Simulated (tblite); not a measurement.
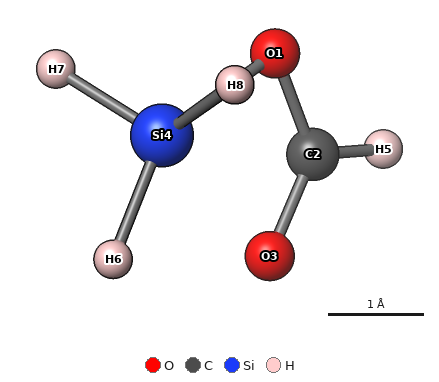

The starting structure (ball-and-stick view, seen at a tilt; atoms are numbered from 1 in the order of the input).

**Saddle-point search of CH4O2Si**

CH4O2Si, computed with GFN2-xTB saddle search (eigenvector following) and harmonic vibrations, gas phase (tblite 0.8.0).

Input file:
```
{"job": {"xc": "GFN2-xTB", "basis": "xTB", "kind": "saddle"}, "charge": 0, "multiplicity": 1}
O      0.747874     0.851773     0.370560
C      1.353695    -0.178957    -0.013251
O      0.701024    -1.134936    -0.419075
Si    -0.993383     0.160406     0.021700
H      2.447745    -0.196500     0.024210
H     -1.731407    -1.008189    -0.473377
H     -1.210589     1.224981    -0.946881
H     -1.314959     0.281422     1.436115
```

The first line tells a small driver script what to run in tblite; the rest is the geometry in Å.

Hardware: 1 CPU thread, shared host.

Launch command:
```bash
OMP_NUM_THREADS=1 python <driver script> task.json out
```

Log:
```
step      E/eV     max force
  0    -382.81684   0.0527
  1    -382.81651   0.0010
  2    -382.79919   0.7185
  3    -382.84808   0.2700
  4    -382.85352   0.6009
  5    -382.85403   0.0745
  6    -382.85927   0.1757
  7    -382.85669   0.0413
  8    -382.85954   0.0355
  9    -382.86122   0.1061
 10    -382.86060   0.0172
 11    -382.86137   0.0323
 12    -382.86146   0.0090
 13    -382.86147   0.0000
lowest wavenumbers (cm-1): -339.5 167.5 340.6 346.7 668.4 688.0
```

Trajectory as extended XYZ (Å, eV, eV/Å), 12 frames, from step=0 to step=13:
```
8
Properties=species:S:1:pos:R:3:forces:R:3 step=0 energy=-382.81684
O     0.7479    0.8518    0.3706   -0.0130  -0.0470  -0.0200
C     1.3537   -0.1790   -0.0133   -0.0200   0.0090   0.0030
O     0.7010   -1.1349   -0.4191    0.0220  -0.0200  -0.0090
Si   -0.9934    0.1604    0.0217    0.0120   0.0200   0.0080
H     2.4477   -0.1965    0.0242    0.0140   0.0140   0.0080
H    -1.7314   -1.0082   -0.4734    0.0080   0.0170   0.0080
H    -1.2106    1.2250   -0.9469   -0.0120   0.0060  -0.0070
H    -1.3150    0.2814    1.4361   -0.0100   0.0000   0.0080
8
Properties=species:S:1:pos:R:3:forces:R:3 step=1 energy=-382.81651
O     0.7520    0.8555    0.3722    0.0000   0.0000   0.0000
C     1.3532   -0.1756   -0.0121    0.0000   0.0000   0.0000
O     0.6947   -1.1286   -0.4191    0.0000   0.0010   0.0000
Si   -0.9911    0.1567    0.0201    0.0000  -0.0010   0.0000
H     2.4475   -0.1980    0.0257    0.0000   0.0000   0.0000
H    -1.7373   -1.0072   -0.4723    0.0000   0.0000   0.0000
H    -1.2081    1.2205   -0.9499    0.0000   0.0000   0.0000
H    -1.3108    0.2767    1.4354    0.0000   0.0000   0.0000
8
Properties=species:S:1:pos:R:3:forces:R:3 step=2 energy=-382.79919
O     0.7532    0.8692    0.3373   -0.1110  -0.0360  -0.0920
C     1.3530   -0.1776   -0.0074   -0.0050  -0.0680  -0.0230
O     0.6936   -1.1429   -0.3839    0.0710   0.0020   0.0670
Si   -0.9910    0.1585    0.0164   -0.4000   0.2170   0.1700
H     2.4471   -0.2013    0.0349   -0.0030   0.0000   0.0020
H    -1.7263   -0.9042   -0.7318    0.2550   0.3610   0.2100
H    -1.3224    1.4364   -0.6993    0.1120  -0.5680   0.3740
H    -1.2093   -0.0552    1.4788    0.0800   0.0930  -0.7080
8
Properties=species:S:1:pos:R:3:forces:R:3 step=3 energy=-382.84808
O     0.7720    0.9102    0.2770    0.0240  -0.1940  -0.1180
C     1.3462   -0.1688    0.0039   -0.1170  -0.0520  -0.0210
O     0.6531   -1.1469   -0.2926    0.1340   0.2080   0.1080
Si   -0.9830    0.1453    0.0019   -0.0630   0.0400  -0.0250
H     2.4396   -0.2219    0.0285   -0.0270  -0.0110   0.0110
H    -1.7030   -0.8772   -0.7695    0.0580   0.0630   0.0000
H    -1.3490    1.4167   -0.6280   -0.0130  -0.0590   0.0790
H    -1.1781   -0.0746    1.4237    0.0040   0.0050  -0.0330
8
Properties=species:S:1:pos:R:3:forces:R:3 step=4 energy=-382.85352
O     0.7967    0.9507    0.1990    0.1210  -0.5650  -0.1650
C     1.3438   -0.1613    0.0146   -0.3050  -0.0080  -0.0340
O     0.6186   -1.1483   -0.1987    0.2850   0.5080   0.1020
Si   -0.9770    0.1291   -0.0180   -0.1300   0.1310   0.0790
H     2.4348   -0.2515    0.0358   -0.0560   0.0050   0.0250
H    -1.6846   -0.8660   -0.8307    0.0670   0.0520  -0.0080
H    -1.3971    1.4299   -0.5658    0.0380  -0.1600   0.0930
H    -1.1374   -0.0998    1.4087   -0.0200   0.0370  -0.0910
8
Properties=species:S:1:pos:R:3:forces:R:3 step=5 energy=-382.85403
O     0.7888    0.9278    0.2474    0.0240  -0.0390  -0.0510
C     1.3459   -0.1619    0.0073   -0.0300  -0.0070  -0.0030
O     0.6340   -1.1360   -0.2592    0.0230   0.0530   0.0470
Si   -0.9812    0.1323   -0.0065   -0.0140   0.0060  -0.0050
H     2.4374   -0.2388    0.0326   -0.0130  -0.0080   0.0060
H    -1.6959   -0.8754   -0.7944    0.0160   0.0120  -0.0220
H    -1.3655    1.4132   -0.5982   -0.0140  -0.0100   0.0330
H    -1.1655   -0.0783    1.4158    0.0080  -0.0070  -0.0050
8
Properties=species:S:1:pos:R:3:forces:R:3 step=7 energy=-382.85669
O     0.7972    0.9365    0.2286    0.0060   0.0350  -0.0210
C     1.3457   -0.1591    0.0085    0.0120  -0.0040   0.0020
O     0.6252   -1.1321   -0.2403   -0.0190  -0.0150   0.0250
Si   -0.9812    0.1270   -0.0095    0.0020  -0.0100  -0.0030
H     2.4359   -0.2470    0.0358   -0.0020  -0.0090   0.0020
H    -1.6910   -0.8735   -0.8092    0.0070   0.0020  -0.0210
H    -1.3752    1.4126   -0.5825   -0.0150   0.0060   0.0200
H    -1.1586   -0.0817    1.4135    0.0080  -0.0060  -0.0040
8
Properties=species:S:1:pos:R:3:forces:R:3 step=8 energy=-382.85954
O     0.8071    0.9486    0.2016    0.0140  -0.0210  -0.0250
C     1.3453   -0.1565    0.0105   -0.0150   0.0040   0.0000
O     0.6142   -1.1309   -0.2109    0.0060   0.0260   0.0220
Si   -0.9806    0.1212   -0.0137   -0.0050   0.0000  -0.0020
H     2.4344   -0.2571    0.0380   -0.0040  -0.0060   0.0020
H    -1.6823   -0.8704   -0.8308    0.0090   0.0040  -0.0140
H    -1.3901    1.4147   -0.5599   -0.0080  -0.0040   0.0170
H    -1.1500   -0.0868    1.4100    0.0030  -0.0020  -0.0010
8
Properties=species:S:1:pos:R:3:forces:R:3 step=9 energy=-382.86122
O     0.8221    0.9646    0.1636    0.0290  -0.0990  -0.0250
C     1.3450   -0.1524    0.0128   -0.0530   0.0100  -0.0020
O     0.5985   -1.1271   -0.1703    0.0480   0.0850   0.0110
Si   -0.9803    0.1119   -0.0186   -0.0210   0.0110   0.0010
H     2.4322   -0.2722    0.0405   -0.0120   0.0010   0.0030
H    -1.6683   -0.8663   -0.8627    0.0110   0.0100   0.0000
H    -1.4109    1.4157   -0.5267    0.0060  -0.0200   0.0080
H    -1.1404   -0.0915    1.4064   -0.0090   0.0020   0.0060
8
Properties=species:S:1:pos:R:3:forces:R:3 step=10 energy=-382.86060
O     0.8134    0.9547    0.1863    0.0080  -0.0060  -0.0140
C     1.3453   -0.1547    0.0112   -0.0060   0.0020   0.0000
O     0.6080   -1.1287   -0.1955    0.0000   0.0100   0.0140
Si   -0.9808    0.1173   -0.0154   -0.0020  -0.0020  -0.0010
H     2.4334   -0.2632    0.0393   -0.0020  -0.0040   0.0010
H    -1.6767   -0.8688   -0.8434    0.0060   0.0020  -0.0100
H    -1.3980    1.4146   -0.5467   -0.0050  -0.0020   0.0110
H    -1.1468   -0.0884    1.4090    0.0020  -0.0010   0.0000
8
Properties=species:S:1:pos:R:3:forces:R:3 step=11 energy=-382.86137
O     0.8222    0.9633    0.1651    0.0100  -0.0290  -0.0100
C     1.3452   -0.1524    0.0122   -0.0160   0.0030  -0.0010
O     0.5994   -1.1261   -0.1728    0.0140   0.0270   0.0060
Si   -0.9809    0.1119   -0.0175   -0.0070   0.0020   0.0000
H     2.4323   -0.2716    0.0399   -0.0040  -0.0010   0.0010
H    -1.6681   -0.8664   -0.8615    0.0050   0.0040  -0.0020
H    -1.4091    1.4146   -0.5280    0.0010  -0.0060   0.0040
H    -1.1432   -0.0905    1.4075   -0.0020   0.0000   0.0020
8
Properties=species:S:1:pos:R:3:forces:R:3 step=13 energy=-382.86147
O     0.8263    0.9663    0.1562    0.0000   0.0000   0.0000
C     1.3454   -0.1513    0.0121    0.0000   0.0000   0.0000
O     0.5962   -1.1244   -0.1639    0.0000   0.0000   0.0000
Si   -0.9814    0.1094   -0.0175    0.0000   0.0000   0.0000
H     2.4319   -0.2751    0.0395    0.0000   0.0000   0.0000
H    -1.6638   -0.8652   -0.8691    0.0000   0.0000   0.0000
H    -1.4129    1.4139   -0.5203    0.0000   0.0000   0.0000
H    -1.1440   -0.0909    1.4079    0.0000   0.0000   0.0000
```

Key numbers:

- outcome: converged
- total energy: −382.8615 eV
- point group: Cs
- wall time: 1.4 s
- peak memory: 0.19 GiB

Hardware used: one thread of Arm Neoverse V1. The machine was shared with other jobs.
